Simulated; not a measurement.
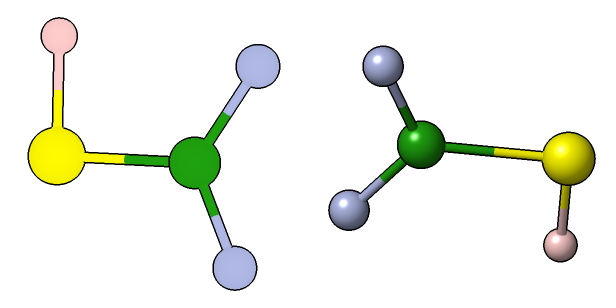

Both panels show the same species. Colours: boron green, sulfur yellow, fluorine light blue, hydrogen pink.

The computed structure is the end point of a PBE0-D4/def2-TZVP optimisation.

**Count the atoms of each element.**

BF2HS, 5 atoms: 1 boron, 2 fluorine, 1 hydrogen and 1 sulfur.

**How many bonds of each kind are drawn?**

2 B–F, 1 B–S, 1 S–H. Sticks follow a distance rule.

**How many atoms are distinct by symmetry?**

5: 1 B, 1 S, 1 F, 1 F, 1 H.

**Which point group does it belong to?**

Cs.

Run time: the PBE0-D4/def2-TZVP relaxation behind this (5 atoms in its input) needed 11 s (wall time) on 4 threads of Intel Xeon at 2.5 GHz. The host was shared, so the time is rough. The program was a development build.
